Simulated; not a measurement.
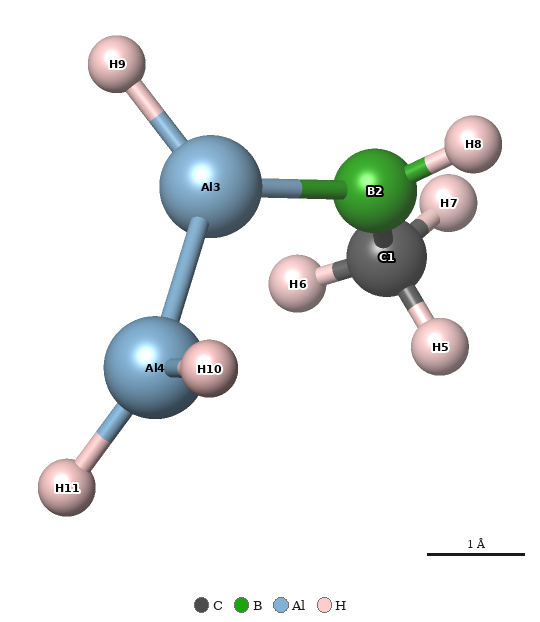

Fig. 1: The structure as given in the input (ball-and-stick view, seen at a tilt; atoms are numbered from 1 in the order of the input). Sticks mark near contacts. Bond lengths as drawn: Al–Al 2.59 Å, Al–B 2.12 Å, Al–H 1.60 Å, B–C 1.56 Å, B–H 1.21 Å and C–H 1.09 to 1.10 Å.

**Single-point calculation, with input and output: CH$_{7}$Al$_{2}$B**

The run: single-point calculation of CH$_{7}$Al$_{2}$B, multiplicity 3, SMILES C[BH][AlH][AlH2]. Method and program: UKS wB97X-D/cc-pVDZ.

The geometry comes from this level: PBE0-D4/def2-TZVP.

### Input
```yaml
crystal:
  periodic: [false, false, false]
  atoms:
    - {symbol: C, position_ang: [-2.177163, 0.297361, -0.214198]}
    - {symbol: B, position_ang: [-0.980396, 0.315721, 0.786046]}
    - {symbol: Al, position_ang: [0.801068, -0.833749, 0.682544]}
    - {symbol: Al, position_ang: [2.888000, -0.121864, -0.680604]}
    - {symbol: H, position_ang: [-2.036341, 1.204802, -0.826459]}
    - {symbol: H, position_ang: [-2.241257, -0.545240, -0.904094]}
    - {symbol: H, position_ang: [-3.144710, 0.442882, 0.276788]}
    - {symbol: H, position_ang: [-1.055605, 1.140231, 1.665229]}
    - {symbol: H, position_ang: [0.883800, -2.205405, 1.508493]}
    - {symbol: H, position_ang: [4.041739, 0.795623, -0.065288]}
    - {symbol: H, position_ang: [3.086365, -0.547562, -2.207857]}
basis:
  gaussian: {orbitals: cc-pVDZ}
magnetization: {spin_polarized: true, initial_magnetization: 2}
hamiltonian: {xc: {name: wB97X-D}}
```

Run on 2 threads of Intel Xeon @ 2.50GHz, 15 GiB of memory available, shared host.

Launch command:
```bash
dft run in.yaml --threads 2 --pin off --events-out ev --progress --plain --max-ram 4352MiB
```

### Log
```
Error: YAML parse error: error: line 18 column 19: hamiltonian.xc: no functional is named "wB97X-D"; the names, which are not case-sensitive, are SVWN5, SPW92, PBE, PBE0, PBEsol, revPBE, revPBE0, RPBE, rPW86-PBE, HSE06, wPBEh, LC-wPBE, HISS, HF, BLYP, B3LYP, B3LYP5, BHLYP, CAM-B3LYP, r2SCAN, r2SCANh, r2SCAN0, r2SCAN50, B97, wB97, wB97X, wB97X-V, B97M-V, wB97M-V, B2PLYP, B2GP-PLYP, PBE0-DH, PBE-QIDH
  --> <input>:18:19
   |
16 |   gaussian: {orbitals: cc-pVDZ}
17 | magnetization: {spin_polarized: true, initial_magnetization: 2}
18 | hamiltonian: {xc: {name: wB97X-D}}
   |                   ^ hamiltonian.xc: no functional is named "wB97X-D"; the names, which are not case-sensitive, are SVWN5, SPW92, PBE, PBE0, PBEsol, revPBE, revPBE0, RPBE, rPW86-PBE, HSE06, wPBEh, LC-wPBE, HISS, HF, BLYP, B3LYP, B3LYP5, BHLYP, CAM-B3LYP, r2SCAN, r2SCANh, r2SCAN0, r2SCAN50, B97, wB97, wB97X, wB97X-V, B97M-V, wB97M-V, B2PLYP, B2GP-PLYP, PBE0-DH, PBE-QIDH
```

### Outcome

```csv
quantity,value
outcome,refused by the program
```

### What went wrong

The input was spoiled on purpose: method. The program refused the input: “YAML parse error: error: line 18 column 19: hamiltonian.xc: no functional is named "wB97X-D" …”

Timing: the run behind this (11 atoms in its input) lasted 0.05 s of wall time on 2 threads of Intel Xeon Platinum 8175M. The machine was shared, and the program was a development build.
